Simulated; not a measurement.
**GaNH$_{3}$Cl$_{2}$ (charge −1): single-point calculation**

The run: single-point calculation of GaNH$_{3}$Cl$_{2}$, charge −1. Method and program: RHF-MP2, frozen core/def2-SVPD.

Figures and captions count atoms from 1; the log counts them from 0 in places.

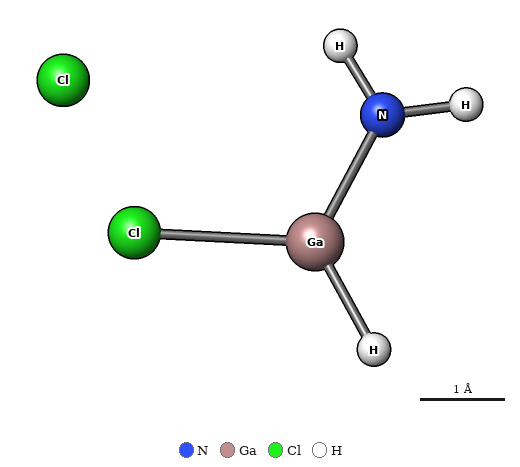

**Figure 1.** The structure (ball-and-stick view, seen at a tilt). Sticks mark near contacts. Bond lengths as drawn: Cl–Ga 2.17 Å, Ga–H 1.54 Å, Ga–N 1.81 Å and H–N 1.01 Å.

The input
```yaml
crystal:
  periodic: [false, false, false]
  atoms:
    - { symbol: "N", position_ang: [1.585484, 0.410463, 0.0] }
    - { symbol: Ga, position_ang: [0.167989, -0.713269, 0.0] }
    - { symbol: Cl, position_ang: [-1.753473, 0.302806, 0.0] }
    - { symbol: H, position_ang: [1.495786, 1.420001, 0.000222] }
    - { symbol: H, position_ang: [2.553014, 0.110192, -0.000116] }
    - { symbol: H, position_ang: [0.234313, -2.249401, -3.2e-05] }
    - { symbol: Cl, position_ang: [-2.19, 1.46, 3.1] }
total_charge: -1
basis:
  gaussian: { orbitals: def2-SVPD }
hamiltonian:
  xc: hf
output:
  forces: true
correlation:
  method: mp2
```

Run as:
```bash
dft run input.yaml --threads 1 --pin off --max-ram 2560MiB --backend cpu --events-out ev --progress --plain --runs-dir out
```

The program's output
```
Engine: dft, aarch64-unknown-linux-gnu
Functional definition: HF
  exchange = exact_x
  correlation = 0
1283 factors; integrals over basis functions are off by at most 1.6e-3 eV
mean field evaluation 1: about -78856.7379 eV, gradient 2.6e1 eV
mean field evaluation 2: about -78856.8268 eV, gradient 2.6e1 eV
mean field evaluation 4: about -78858.9455 eV, gradient 2.9e0 eV
mean field evaluation 8: about -78858.9786 eV, gradient 1.9e-1 eV
mean field -78858.97884572 eV, -2898.0140200445 hartree, gradient 4.9e-6 eV, S^2 0.000000; 0 other end points of the search recorded, 0 dependent functions left out
20 core orbitals not correlated: weight in the atoms' cores, before any rotation towards them, 1.000 or more for the frozen orbitals, at most 0.000 for the correlated occupied ones
reference -78858.97884572 eV, -2898.0140200445 hartree; 18, 18 occupied and 98, 98 virtual orbitals, 1283 factors
second order -19.35036756 eV of doubles, -0.00000000 eV of singles
the calculation of the forces begins
mean field evaluation 16: about -78858.8390 eV, gradient 1.0e0 eV
Total energy: -78878.32921328 eV, -2898.7251329362 hartree
Atom 0 at     1.585484     0.410463     0.000000 Å, force     0.376391    -0.048896    -0.194698 eV/Å
Atom 1 at     0.167989    -0.713269     0.000000 Å, force    -0.829233     0.431977     0.299342 eV/Å
Atom 2 at    -1.753473     0.302806     0.000000 Å, force     0.370621    -0.331442    -0.433787 eV/Å
Atom 3 at     1.495786     1.420001     0.000222 Å, force    -0.083802    -0.018233     0.096240 eV/Å
Atom 4 at     2.553014     0.110192    -0.000116 Å, force    -0.015470     0.038493     0.021130 eV/Å
Atom 5 at     0.234313    -2.249401    -0.000032 Å, force     0.131625    -0.119815    -0.033735 eV/Å
Atom 6 at    -2.190000     1.460000     3.100000 Å, force     0.049868     0.047915     0.245507 eV/Å
Dipole moment:     1.906578    -1.281888    -2.169437 e Å
```

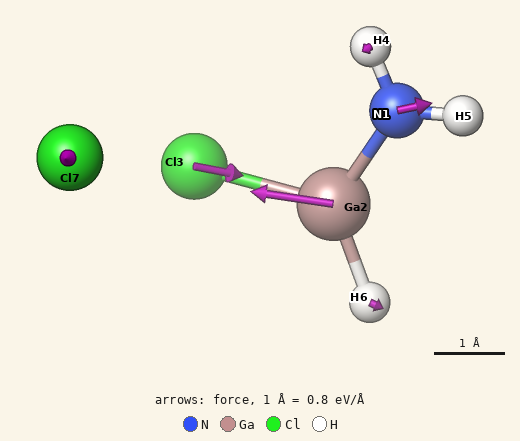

**Figure 2.** Forces on the atoms as pink arrows (ball-and-stick view, seen at a tilt; atoms are numbered from 1 in the order of the input); the smallest are left out. The largest act on Ga2 (0.98 eV/Å); Cl3 (0.66 eV/Å); N1 (0.43 eV/Å). The geometry is not a stationary point of this energy.

Summary

```csv
quantity,value
outcome,converged
total energy,−78878.3292 eV
mean-field energy,−78858.9788 eV
largest force (length of the vector),0.982 eV/Å
hardware,"1 thread of Arm Neoverse V2, 112 GiB of memory available, shared host"
wall time,12 s
peak memory,0.38 GiB
```
